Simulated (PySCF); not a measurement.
# C₇H₁₂O (SMILES C=CC(=O)C(C)(C)C): what the fields show

Input file:

```
{"job": {"xc": "PBE0", "basis": "pcSseg-1", "solvent": "chloroform", "kind": "nmr", "pop": true}, "charge": 0, "multiplicity": 1}
C      3.041166    -0.455361     0.425628
C      1.786831    -0.570106     0.007538
C      0.756677     0.412567     0.419394
O      1.025022     1.343785     1.144435
C     -0.657677     0.185437    -0.119672
C     -1.169511    -1.177063     0.362989
C     -1.576053     1.288819     0.408598
C     -0.628866     0.237564    -1.651937
H      3.321089     0.360346     1.073164
H      3.813410    -1.151736     0.145450
H      1.487814    -1.379214    -0.640364
H     -0.580607    -1.996694    -0.040230
H     -1.134830    -1.230751     1.449186
H     -2.201391    -1.312513     0.045662
H     -2.588798     1.149041     0.038084
H     -1.593980     1.276925     1.495454
H     -1.216014     2.263883     0.090328
H     -0.211097     1.183722    -1.989913
H     -0.036085    -0.570132    -2.073261
H     -1.642247     0.152157    -2.038720
```

Command:

```sh
OMP_NUM_THREADS=1 python ens_run.py task.json out
```

Geometry: GFN2-xTB.

Theory: PBE0/pcSseg-1, SCF density, in a chloroform solvent model, non-relativistic in PySCF 2.14.0.

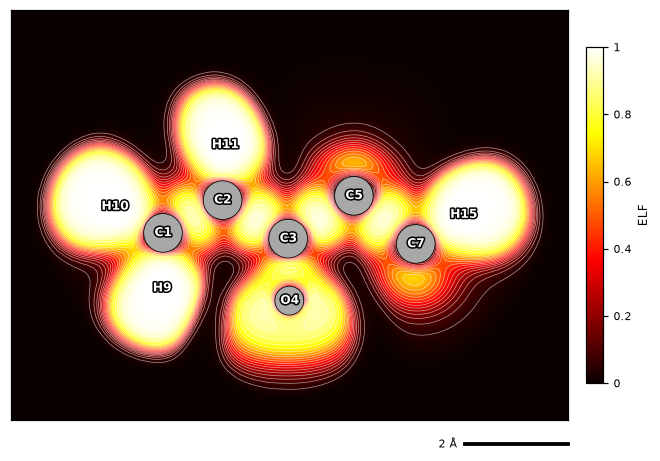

Figure 1. ELF on the plane of atoms C2, C3 and O4. Grey discs cover the atomic cores.

**Interpret the plot.**

The section cuts through C, O and H sites.
C–O (1.21 Å): the ELF peaks at about 0.85 between the atoms: a short, multiple covalent bond.
C–C (1.33 Å): the ELF peaks at about 0.95 between the atoms: a multiple bond.
C–H (1.08 Å): the ELF climbs to about 1 towards the hydrogen, as it does in any bond to H: a covalent bond by its length.
C–C (1.48 Å): the ELF peaks at about 0.95 between the atoms (a covalent bond).
C–C (1.53 Å): the ELF peaks at about 0.95 between the atoms, as expected for a covalent bond.
The ELF also peaks beside O4, away from the bonds: lone-pair regions.

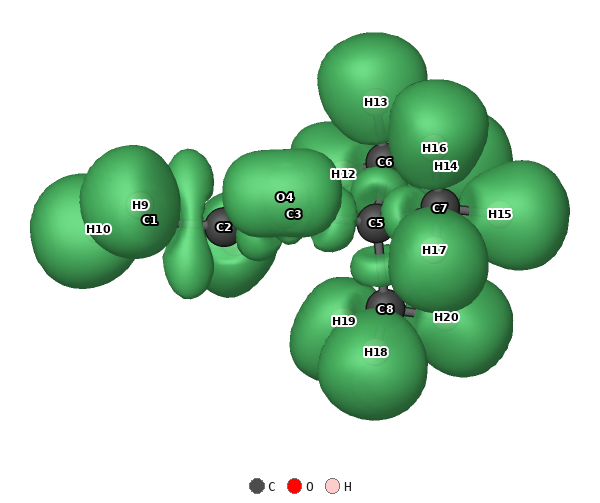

Figure 2. Isosurface of the electron localisation function at 0.75 (green), seen from one side. Core shells and regions of very low density are left out.

**Describe the localisation domains.**

The ELF exceeds this value in six regions between bonded C–C atoms (shared pairs), twelve regions around hydrogen nuclei and one region on O in which the atom's valence shell and bonds are merged.

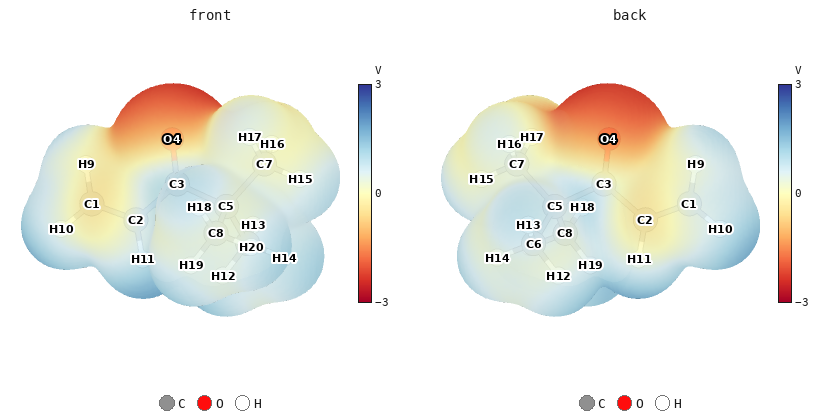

Figure 3. The electrostatic potential painted on the density surface at 0.004 e/bohr³, seen from the front and from behind; red is negative and blue positive.

**Which sites attract a positive test charge, and which a negative one?**

A positive charge is drawn to the negative regions and a negative charge to the positive ones. The most negative region (about −2.2 V) lies over O4, the most positive (about +1.7 V) over H11. O4 is a likely acceptor of a hydrogen bond.

**How polar is the molecule by this calculation?**

Its dipole moment is 3.35 D.

The PBE0/pcSseg-1 NMR shielding run behind this (20 atoms in its input) needed 42 s (wall time) on one thread of Arm Neoverse V1, with a peak memory of 1 GiB. The host was shared, so the time is rough.
